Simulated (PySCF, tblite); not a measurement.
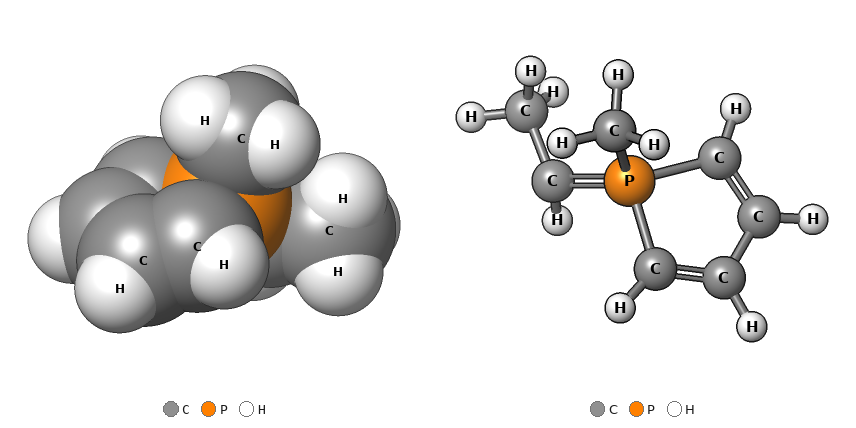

The same structure drawn twice, from different directions.

The geometry was computed by an optimisation with GFN2-xTB. A GFN2-xTB frequency run at this geometry shows a minimum.

Describe the molecule.

Formula C7H11P. As SMILES it reads `CC=P1(C)C=CC=C1`. Independent rings (smallest set): 1 of 5 members. Among its groups: alkene. The point group is C1. Coordination, clear cases only: 2 C tetrahedral; 1 C trigonal pyramidal; 4 C trigonal planar.

More results for the same structure follow; atom numbers are the same in all pictures, views and colours differ.

### Ring current

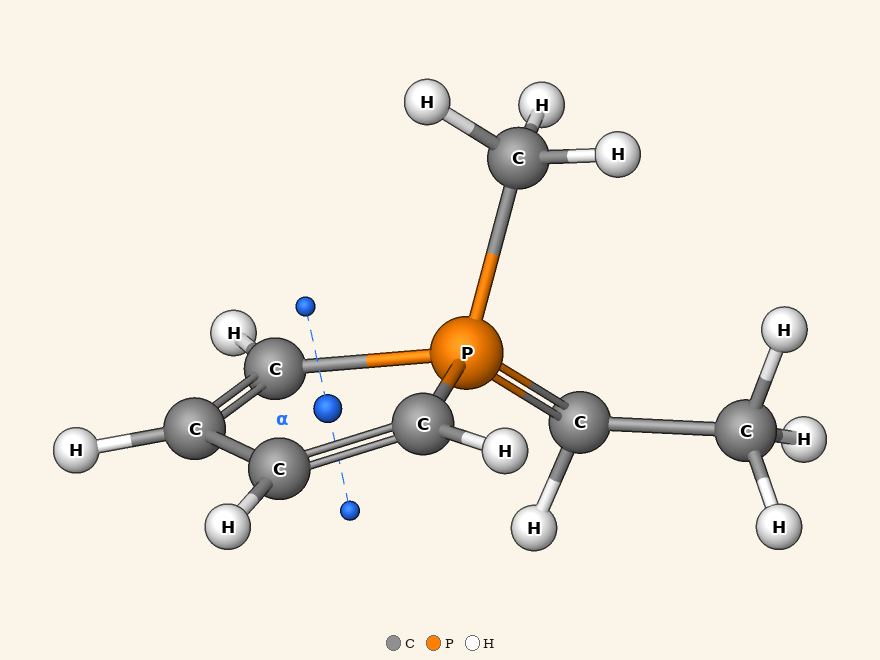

The small points mark where nucleus-independent chemical shifts (NICS) were computed: at the centre of each lettered ring and 1 Å above and below it. A GFN2-xTB frequency run at this geometry shows a minimum. Method: GIAO PBE0/pcSseg-1 NMR shielding, non-relativistic, gas phase (PySCF 2.14.0).

Give NICS(0), NICS(1) and the out-of-plane component NICS(1)zz for each ring (means of the two sides).

```tsv
ring	members	NICS(0)	NICS(1)	NICS(1)zz
α	C4P	−0.9	−3.1	−3.0
```

Values in ppm.

> What do the values say about the ring currents?

Ring α: weak, as in a non-aromatic ring. NICS is one index among several.

### Electronic properties

A GFN2-xTB frequency run at this geometry shows a minimum. Method: PBE0/pcSseg-1, gas phase (PySCF 2.14.0).

> Estimate the LUMO energy (Kohn–Sham orbital).

−1.88 eV.

> Estimate the dipole moment.

2.42 D.

> What is the HOMO energy (Kohn–Sham orbital)?

−4.93 eV.

### NMR shielding

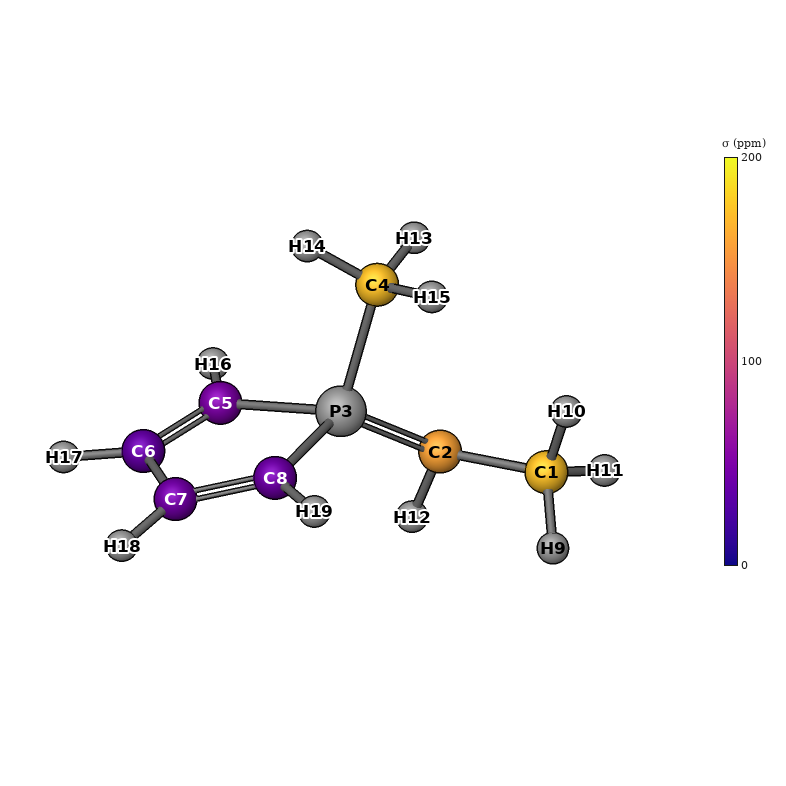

Atoms are coloured by their isotropic NMR shieldings (C only, the others grey). A GFN2-xTB frequency run at this geometry shows a minimum. Method: GIAO PBE0/pcSseg-1 NMR shielding, non-relativistic, gas phase (PySCF 2.14.0).

List the isotropic NMR shieldings of the C atoms.

```tsv
atom	σ (ppm)
C1	173.8
C2	158.5
C4	174.0
C5	50.6
C6	37.9
C7	45.1
C8	42.9
```

### Charges

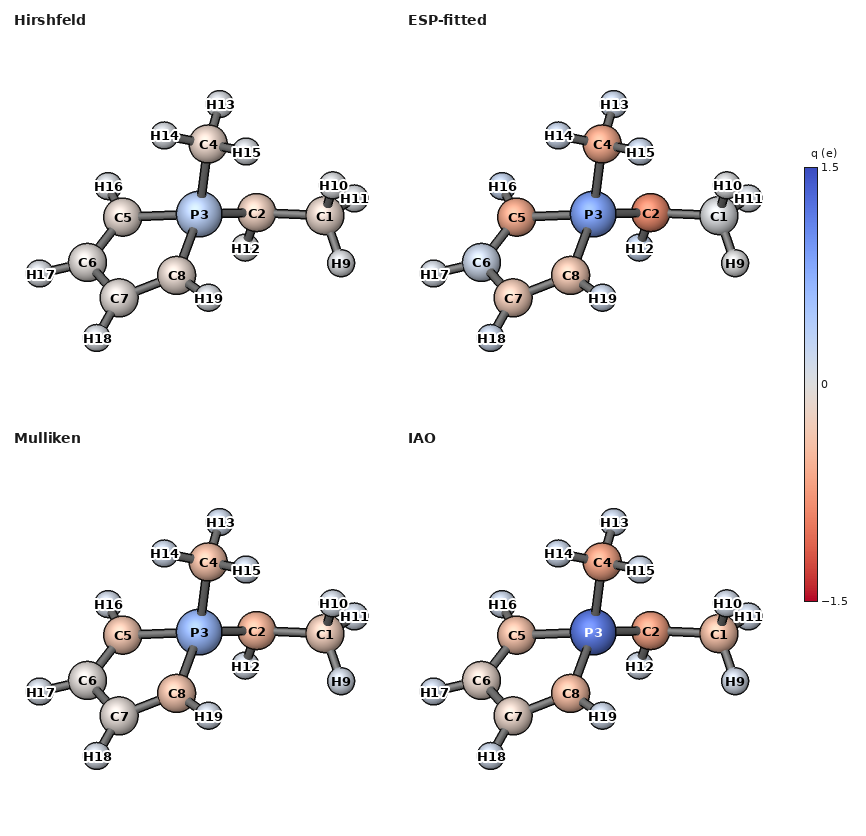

Atomic charges of one calculation by 4 schemes, on one colour scale. A GFN2-xTB frequency run at this geometry shows a minimum. Level of theory: PBE0/pcSseg-1 (PySCF 2.14.0).

> On which atom do the schemes disagree most?

On P3 (from 0.35 to 1.16 e).

List the charges (e), one line for each set of equivalent atoms.

```csv
atom,Hirshfeld,ESP-fitted,Mulliken,IAO
C1,−0.14,0.03,−0.27,−0.41
C2,−0.23,−0.82,−0.50,−0.67
P3,0.35,0.85,0.64,1.16
C4,−0.16,−0.60,−0.41,−0.65
C5,−0.10,−0.59,−0.35,−0.40
C6,−0.04,0.17,−0.04,−0.13
C7,−0.05,−0.29,−0.07,−0.15
C8,−0.11,−0.32,−0.36,−0.44
H9,0.02,0.01,0.11,0.12
H10,0.03,0.02,0.10,0.13
H11,0.04,0.07,0.12,0.15
H12,0.01,0.24,0.12,0.14
H13,0.05,0.18,0.16,0.17
H14,0.05,0.18,0.15,0.17
H15,0.05,0.19,0.15,0.16
H16,0.06,0.23,0.12,0.17
H17,0.06,0.09,0.10,0.16
H18,0.05,0.18,0.10,0.15
H19,0.05,0.17,0.12,0.16
```

Mulliken values depend strongly on the basis set and can even reverse the polarity of a bond. The geometry is semi-empirical. Around P such bond lengths and angles can be off by a tenth of an ångström or more and by several degrees, and values that hang on the shape move with them.

Wall-clock with 19 atoms in the input: PBE0/pcSseg-1 NMR shielding in PySCF, 36 s, on one thread of Arm Neoverse V1. Time covers all that its run computed. The hosts were shared with other jobs, which can slow a run.
